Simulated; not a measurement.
A series of calculations on C₄H₈FN

Part 1: Relaxation

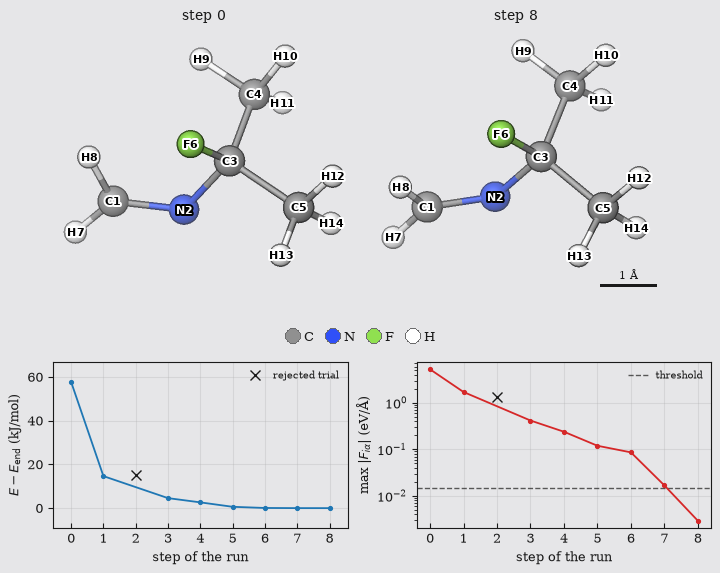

First and last geometry of a relaxation of C₄H₈FN, with the history of the run. The picture is a ball-and-stick view, seen at a tilt.

The run was meant to prepare an end point of a later path (torsion) calculation, from a guessed geometry; whether the relaxed structure still is that end point isn't judged here.

Level of theory: RKS BHLYP-D4/6-31G*.

Input
```yaml
crystal:
  periodic: [false, false, false]
  atoms:
    - { symbol: C, position_ang: [-0.4111, -1.4659, 1.5808] }
    - { symbol: "N", position_ang: [0.2934, -1.1112, 0.5794] }
    - { symbol: C, position_ang: [0.0439, 0.2404, 0.0303] }
    - { symbol: C, position_ang: [-0.8965, 0.2048, -1.0621] }
    - { symbol: C, position_ang: [1.4056, 0.7706, -0.485] }
    - { symbol: F, position_ang: [-0.3618, 1.0893, 1.0255] }
    - { symbol: H, position_ang: [-0.3311, -2.4104, 2.0418] }
    - { symbol: H, position_ang: [-1.1929, -0.7413, 1.9903] }
    - { symbol: H, position_ang: [-1.9261, -0.1445, -0.6253] }
    - { symbol: H, position_ang: [-1.1426, 1.196, -1.4445] }
    - { symbol: H, position_ang: [-0.6799, -0.4715, -1.8529] }
    - { symbol: H, position_ang: [1.3062, 1.8047, -0.8346] }
    - { symbol: H, position_ang: [2.0882, 0.8502, 0.3295] }
    - { symbol: H, position_ang: [1.7916, 0.1595, -1.2443] }
basis:
  gaussian: { orbitals: "6-31G*" }
hamiltonian:
  xc: { name: BHLYP }
  dispersion: d4
relax:
  f_tol: 0.015
  max_steps: 40
```

Run as
```bash
dft run input.yaml --threads 2 --pin off --max-ram 3072MiB --backend cpu --events-out ev --progress --plain --runs-dir out
```

Read the history and describe the run.

Answer. It converged. Over 7 accepted moves (8 points after the start) the energy falls by 57.7 kJ/mol. Largest force component: 5.2 eV/Å at the start, 0.0029 eV/Å at the end. The line search rejected the trial step at point 2 of the run, counted from 0. H8 moves most after the best rigid fit: 0.62 Å. Largest moves by element: H 0.62 Å, N 0.25 Å, F 0.20 Å, C 0.17 Å. Near-neighbour distances that change, for instance: C4–H9 1.172 → 1.086 Å, C3–C4 1.442 → 1.514 Å, C1–H8 1.142 → 1.084 Å, N2–C3 1.480 → 1.430 Å. Among the angles between lasting bonds that change: H9–C4–H10 101.7° → 108.9°, C3–C4–H11 116.5° → 110.3°, H12–C5–H13 103.4° → 108.9°. Among other motions, groups turn about N2–C3 by about 25°. The run took 74 s on 2 threads of Intel(R) Xeon(R) Processor @ 2.50GHz (Skylake/Cascade Lake) (shared host), peak memory 0.26 GiB.

```tsv
step	E − E(0), kJ/mol	largest force component, eV/Å	note
0	0.00	5.2370	
1	-43.08	1.7063	
2	-42.48	1.3509	rejected
3	-53.15	0.4165	
4	-55.09	0.2390	
5	-57.12	0.1195	
6	-57.65	0.0863	
7	-57.72	0.0168	
8	-57.73	0.0029
```

Part 2: Relaxation

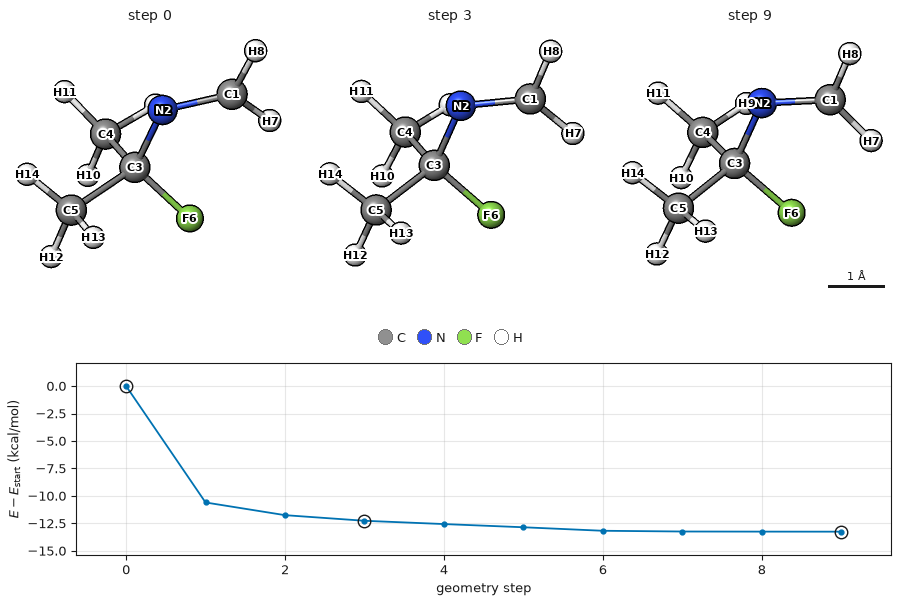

Frames of a relaxation of C₄H₈FN, marked on the history of the run. The picture is a ball-and-stick view, seen from a free direction.

The run was meant to prepare an end point of a later path (torsion) calculation, from a guessed geometry; whether the relaxed structure still is that end point isn't judged here.

Theory: RKS BHLYP-D4/6-31G*. Settings: no spin polarisation; force threshold 0.015 eV/Å; at most 40 steps.

What happens along the run?

Answer. Over 9 geometry steps the energy falls by 13.3 kcal/mol. Largest force component: 4.7 eV/Å at the start, 0.013 eV/Å at the end. The atom that moves furthest after the best rigid fit is H7 (0.59 Å). By element the largest moves are H 0.59 Å, N 0.24 Å, F 0.18 Å, C 0.17 Å. Near-neighbour distances that change, for instance: C4–H9 1.172 → 1.086 Å, C3–C4 1.442 → 1.514 Å, C1–H8 1.142 → 1.082 Å, N2–C3 1.480 → 1.431 Å. Among the angles between lasting bonds that change: H9–C4–H10 101.7° → 108.9°, C3–C4–H11 116.5° → 110.3°, H12–C5–H13 103.4° → 108.9°. Among other motions, groups turn about N2–C3 by about 25°. From step 0 to 3: H7 moves most (0.36 Å), energy −12.3 kcal/mol. From step 3 to 9: H7 moves most (0.24 Å), energy −0.99 kcal/mol.

```
step  E − E(0), kcal/mol  largest force component, eV/Å
   0                0.00                         4.6805
   1              -10.60                         1.3566
   2              -11.75                         0.6508
   3              -12.26                         0.7190
   4              -12.56                         0.5639
   5              -12.85                         0.2745
   6              -13.17                         0.1783
   7              -13.24                         0.0562
   8              -13.25                         0.0707
   9              -13.25                         0.0127
```

Part 3: Path

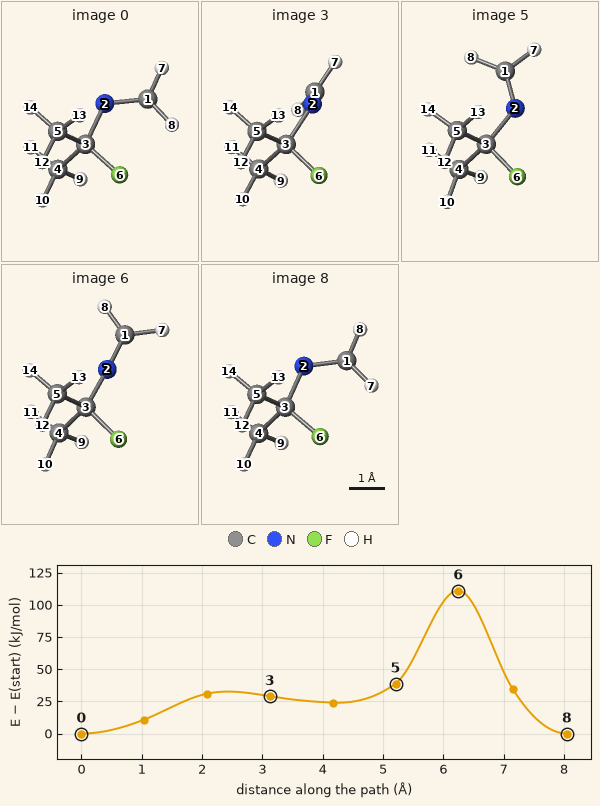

A search for the minimum-energy path of C4H8FN by the nudged elastic band. Images are numbered from 0 (start) to 8 (end). Style: ball-and-stick. Shown from a free direction.

Computed with RKS BHLYP-D4/6-31G*. Run with 7 movable images; climbing image; force threshold 0.05 eV/Å; iteration limit 51; starting path through a guess of the saddle point.

> What happens along the path, and what is the barrier?

The barrier is about 111.2 kJ/mol in both directions, with image 6 at the top; the ends have the same energy. The profile has 2 maxima (images 2, 6) with a dip at image 4 (+24.0 kJ/mol), so the process runs in steps. The path has more than one stage, and so few images may leave a stage unresolved. No bond forms or breaks between the ends. Bond angles that change up to the highest image, for instance: C1–N2–C3 119.7° → 177.6°, N2–C1–H7 118.6° → 122.5°. The band converged in 26 iterations. The largest component of the band force went from 32 to 0.04 eV/Å. The climbing image converged on the top of the path. Its vibrational analysis gives one imaginary mode (402i cm⁻¹), as a transition state must have.
